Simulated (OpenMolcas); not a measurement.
**AlH (SMILES [AlH]): a chain of runs**

We compute a single-point energy (UHF/3-21G), then the energy (CASSCF(2,2)/3-21G), then a single-point energy (CASPT2(2,2)/3-21G), then the energy (SC-NEVPT2(2,2)/3-21G), then a single-point energy (MRCI(2,2)/3-21G) of AlH. 

The results are computed with OpenMolcas 26.06.

## (1) The system as given

AlH has 2 atoms, charge 0, and is taken as a singlet. As SMILES, `[AlH]`. The Al1–H2 distance was set to 4.162 Å, away from the relaxed value.

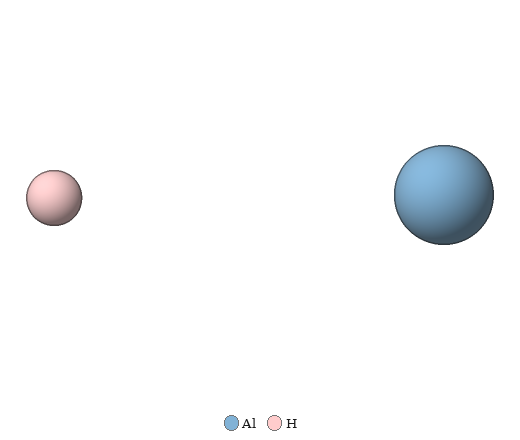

The structure, seen from a chosen angle (aluminium light blue, hydrogen pink).

## (2) The energy at UHF/3-21G (run 1)

coord.xyz reads:

```xyz
2

Al     0.000000     0.000000    -2.522790
H      0.000000     0.000000     1.639110
```

step1.input reads:

```
* AlH Hartree-Fock
&GATEWAY
BASLIB=$CurrDir
COORD=coord.xyz
BASIS=3-21G
GROUP=NoSym
&SEWARD
&SCF
UHF
SCRAMBLE=0.25
PRORBITALS=1 1
```

The basis set 3-21G is read from a file made from the Basis Set Exchange's data (not shown).

Started as:

```bash
export MOLCAS_MEM=1860
pymolcas step1.input > step1.log
```

The program printed:

```text
--- Start Module: gateway ---
[...]
--- Stop Module: gateway /rc=_RC_ALL_IS_WELL_ ---
--- Start Module: seward ---
[...]
      Basis functions           15
--- Stop Module: seward /rc=_RC_ALL_IS_WELL_ ---
--- Start Module: scf ---
[...]
       Convergence after  29 Iterations
[...]
::    Total SCF energy                               -241.0480958082
[...]
      Total spin, S                                     0.6101449099
[...]
      Total electronic charge=   14.000000
      Total            charge=   -0.000000
[...]
      Dipole Moment (debye):
      Origin of the operator (angstrom)=    0.0000    0.0000   -2.3729
                   X= -1.3317E-05               Y= -1.3007E-07               Z= -9.7579E-02           Total=  9.7579E-02
      Quadrupole Moment (debye*angstrom):
[...]
--- Stop Module: scf /rc=_RC_ALL_IS_WELL_ ---
[...]
```

Wall time 2.3 s (1 thread of Arm Neoverse V1, shared host); peak memory 0.37 GiB.

## (3) A single-point energy at CASSCF(2,2)/3-21G (run 2)

coord.xyz is that of step 2.

step2.input reads:

```
&GATEWAY
 BASLIB=$CurrDir
 COORD=coord.xyz
 BASIS=3-21G
 GROUP=NoSym

&SEWARD

&RASSCF
 FILEORB=$CurrDir/step1.UnaOrb
 SPIN=1
 NACTEL=2 0 0
 INACTIVE=6
 RAS2=2
 ORBLISTING=Nothing
 ORBAPPEAR=Compact
```

The basis set 3-21G is read from a file made from the Basis Set Exchange's data (not shown).

Started as:

```bash
export MOLCAS_MEM=1860
pymolcas step2.input > step2.log
```

The program printed:

```text
--- Start Module: gateway ---
[...]
--- Stop Module: gateway /rc=_RC_ALL_IS_WELL_ ---
--- Start Module: seward ---
[...]
      Basis functions           15
--- Stop Module: seward /rc=_RC_ALL_IS_WELL_ ---
--- Start Module: rasscf ---
[...]
      Number of active orbitals                  2
[...]
      Spin quantum number                      0.0
[...]
      Active orbitals                            2
[...]
      Number of CSFs                             3
[...]
      Number of root(s) required                 1
[...]
      Convergence after 17 iterations
[...]
      printout of CI-coefficients larger than  0.05 for root  1
      energy=    -241.050215
      conf/sym  11     Coeff  Weight
             1  20  -0.79850 0.63760
             3  02   0.60200 0.36240
      Natural orbitals and occupation numbers for root  1
      sym 1:   1.275195   0.724805
      ************************************************************************************************************************
      *                                                    Final results                                                     *
[...]
::    RASSCF root number  1 Total energy:   -241.05021486
[...]
      Total electronic charge=   14.000000
      Total            charge=   -0.000000
[...]
      Dipole Moment (debye):
      Origin of the operator (angstrom)=    0.0000    0.0000   -2.3729
                   X= -1.8878E-06               Y=  1.5345E-06               Z= -3.4214E-01           Total=  3.4214E-01
      Quadrupole Moment (debye*angstrom):
[...]
--- Stop Module: rasscf /rc=_RC_ALL_IS_WELL_ ---
[...]
```

Wall time 1.9 s (1 thread of Arm Neoverse V1, shared host); peak memory 0.37 GiB.

## (4) The energy at CASPT2(2,2)/3-21G (run 3)

coord.xyz is that of step 3.

step3.input reads:

```
&GATEWAY
 BasLib = $CurrDir
 Coord = coord.xyz
 Basis = 3-21G
 Group = NoSym

&SEWARD

&RASSCF
 FileOrb = $CurrDir/step2.RasOrb
 Spin = 1
 Nactel = 2 0 0
 Inactive = 6
 Ras2 = 2
 OrbListing = Nothing
 OrbAppear = Compact

&CASPT2
 Imaginary = 0.1
 Frozen = 5
```

The basis set 3-21G is read from a file made from the Basis Set Exchange's data (not shown).

Started as:

```bash
export MOLCAS_MEM=1860
pymolcas step3.input > step3.log
```

The program printed:

```text
--- Start Module: gateway ---
[...]
--- Stop Module: gateway /rc=_RC_ALL_IS_WELL_ ---
[...]
      Basis functions           15
[...]
--- Start Module: rasscf ---
[...]
      Number of active orbitals                  2
[...]
      Spin quantum number                      0.0
[...]
      Active orbitals                            2
[...]
      Number of CSFs                             3
[...]
      Number of root(s) required                 1
[...]
      Convergence after  4 iterations
[...]
      printout of CI-coefficients larger than  0.05 for root  1
      energy=    -241.050215
      conf/sym  11     Coeff  Weight
             1  20  -0.79850 0.63760
             3  02   0.60200 0.36240
      Natural orbitals and occupation numbers for root  1
      sym 1:   1.275194   0.724806
      ************************************************************************************************************************
      *                                                    Final results                                                     *
[...]
::    RASSCF root number  1 Total energy:   -241.05021486
[...]
      Total electronic charge=   14.000000
      Total            charge=   -0.000000
[...]
      Dipole Moment (debye):
      Origin of the operator (angstrom)=    0.0000    0.0000   -2.3729
                   X= -9.8985E-07               Y=  7.8429E-07               Z= -3.4213E-01           Total=  3.4213E-01
      Quadrupole Moment (debye*angstrom):
[...]
--- Stop Module: rasscf /rc=_RC_ALL_IS_WELL_ ---
--- Start Module: caspt2 ---
[...]
 ###    WARNING: User changed nr of frozen orbitals.                         ###
 ###############################################################################
[...]
      E2 (Variational):          -0.0174742228
      Total energy:            -241.0676890862
[...]
      Reference weight:           0.98413
[...]
::    CASPT2 Root  1     Total energy:   -241.06768909
[...]
--- Stop Module: caspt2 /rc=_RC_ALL_IS_WELL_ ---
[...]
```

It took 1.8 s on 1 thread of Arm Neoverse V1, shared host; peak memory 0.37 GiB.

## (5) A single-point energy at SC-NEVPT2(2,2)/3-21G (run 4)

coord.xyz is that of step 4.

step4.inp reads:

```
&GATEWAY
  BasLib
  $CurrDir
  Coord
  coord.xyz
  Basis
  3-21G
  Group
  NoSym

&SEWARD

&RASSCF
  FileOrb
  $CurrDir/step2.RasOrb
  Spin
  1
  Nactel
  2 0 0
  Inactive
  6
  Ras2
  2
  OrbListing
  Nothing
  OrbAppear
  Compact

&CASPT2
  SC-NEVPT2
  Frozen
  5
```

The basis set 3-21G is read from a file made from the Basis Set Exchange's data (not shown).

Started as:

```bash
export MOLCAS_MEM=1860
pymolcas step4.inp > step4.log
```

The program printed:

```text
--- Start Module: gateway ---
[...]
--- Stop Module: gateway /rc=_RC_ALL_IS_WELL_ ---
[...]
      Basis functions           15
[...]
--- Start Module: rasscf ---
[...]
      Number of active orbitals                  2
[...]
      Spin quantum number                      0.0
[...]
      Active orbitals                            2
[...]
      Number of CSFs                             3
[...]
      Number of root(s) required                 1
[...]
      Convergence after  4 iterations
[...]
      printout of CI-coefficients larger than  0.05 for root  1
      energy=    -241.050215
      conf/sym  11     Coeff  Weight
             1  20  -0.79850 0.63760
             3  02   0.60200 0.36240
      Natural orbitals and occupation numbers for root  1
      sym 1:   1.275194   0.724806
      ************************************************************************************************************************
      *                                                    Final results                                                     *
[...]
::    RASSCF root number  1 Total energy:   -241.05021486
[...]
      Total electronic charge=   14.000000
      Total            charge=   -0.000000
[...]
      Dipole Moment (debye):
      Origin of the operator (angstrom)=    0.0000    0.0000   -2.3729
                   X= -9.8985E-07               Y=  7.8429E-07               Z= -3.4213E-01           Total=  3.4213E-01
      Quadrupole Moment (debye*angstrom):
[...]
--- Stop Module: rasscf /rc=_RC_ALL_IS_WELL_ ---
--- Start Module: caspt2 ---
[...]
 ###    WARNING: User changed nr of frozen orbitals.                         ###
 ###############################################################################
[...]
      E2 (Variational):          -0.0173315899
[...]
      E2 (Variational):          -0.0173288486
      Total energy:            -241.0675437121
[...]
      Reference weight:           0.98414
[...]
::    SC-NEVPT2 Root  1     Total energy:   -241.06754371
[...]
--- Stop Module: caspt2 /rc=_RC_ALL_IS_WELL_ ---
[...]
```

Run time: 1.9 s. Hardware: 1 thread of Arm Neoverse V1, shared host; peak memory 0.37 GiB.

## (6) The energy at MRCI(2,2)/3-21G (run 5)

coord.xyz is that of step 5.

step5.input reads:

```
>>> EXPORT MOLCAS_PRINT=2
&GATEWAY
BasLib
$CurrDir
Coord
coord.xyz
Basis
3-21G
Group
NoSym
&SEWARD
&RASSCF
FileOrb
$CurrDir/step2.RasOrb
Spin
1
Nactel
2 0 0
Inactive
6
Ras2
2
OrbListing
Nothing
OrbAppear
Compact
&MOTRA
LumOrb
Frozen
5
&GUGA
Electrons
4
Spin
1
Inactive
1
Active
2
CIAll
1
&MRCI
SDCI
```

The basis set 3-21G is read from a file made from the Basis Set Exchange's data (not shown).

Started as:

```bash
export MOLCAS_MEM=1860
pymolcas step5.input > step5.log
```

The program printed:

```text
--- Start Module: gateway ---
[...]
--- Stop Module: gateway /rc=_RC_ALL_IS_WELL_ ---
[...]
      Basis functions           15
[...]
      Number of active orbitals                  2
[...]
      Spin quantum number                      0.0
[...]
      Active orbitals                            2
[...]
      Number of CSFs                             3
[...]
      Number of root(s) required                 1
[...]
      Convergence after  4 iterations
[...]
      printout of CI-coefficients larger than  0.05 for root  1
      energy=    -241.050215
      conf/sym  11     Coeff  Weight
             1  20  -0.79850 0.63760
             3  02   0.60200 0.36240
      Natural orbitals and occupation numbers for root  1
      sym 1:   1.275194   0.724806
      ************************************************************************************************************************
      *                                                    Final results                                                     *
[...]
::    RASSCF root number  1 Total energy:   -241.05021486
[...]
      Dipole Moment (debye):
      Origin of the operator (angstrom)=    0.0000    0.0000   -2.3729
                   X= -9.8985E-07               Y=  7.8429E-07               Z= -3.4213E-01           Total=  3.4213E-01
      Quadrupole Moment (debye*angstrom):
[...]
      *** WARNING: Default frozen orbitals is overwritten by user input.
      *** Default values:   2
[...]
--- Start Module: guga ---
[...]
--- Stop Module: guga /rc=_RC_ALL_IS_WELL_ ---
--- Start Module: mrci ---
[...]
       (But an ACPF correction will be computed)
       USE THE DEFAULT ACPF G-VALUE GFAC=  0.50000000000000000
[...]
                      CI ENERGY:  -241.07974059
[...]
                ACPF CORRECTION:    -0.00072213
[...]
      Total electronic charge=   14.000000
      Total            charge=   -0.000000
[...]
     ACPF CORRECTION:     -0.00072213
[...]
  CI State   1     Total energy:   -241.07974059     QDav:     -0.00148047     QACPF:     -0.00072213
[...]
--- Stop Module: mrci /rc=_RC_ALL_IS_WELL_ ---
[...]
```

Run time: 1.9 s. Hardware: 1 thread of Arm Neoverse V1, shared host; peak memory 0.37 GiB.

## (7) Summary of results

| quantity | value |
| --- | --- |
| run 1, UHF/3-21G: total energy | -241.04810 Eh |
| run 1, UHF/3-21G: dipole moment | 0.10 D |
| run 1, UHF/3-21G: HOMO energy | -5.74 eV |
| run 1, UHF/3-21G: LUMO energy | 0.64 eV |
| run 1, UHF/3-21G: HOMO–LUMO gap | 6.38 eV |
| run 1, UHF/3-21G: ⟨S²⟩ | 0.982 |
| run 2, CASSCF(2,2)/3-21G: total energy | -241.05021 Eh |
| run 2, CASSCF(2,2)/3-21G: dipole moment (CASSCF density) | 0.34 D |
| run 3, CASPT2(2,2)/3-21G: total energy | -241.06769 Eh |
| run 3, CASPT2(2,2)/3-21G: dipole moment (CASSCF density) | 0.34 D |
| run 4, SC-NEVPT2(2,2)/3-21G: total energy | -241.06754 Eh |
| run 4, SC-NEVPT2(2,2)/3-21G: dipole moment (CASSCF density) | 0.34 D |
| run 5, MRCI(2,2)/3-21G: total energy | -241.07974 Eh |
| run 5, MRCI(2,2)/3-21G: dipole moment (CASSCF density) | 0.34 D |

What this shows: ⟨S²⟩ (run 1, UHF/3-21G) is 0.98 where a pure singlet has 0.00: the reference is spin-contaminated.
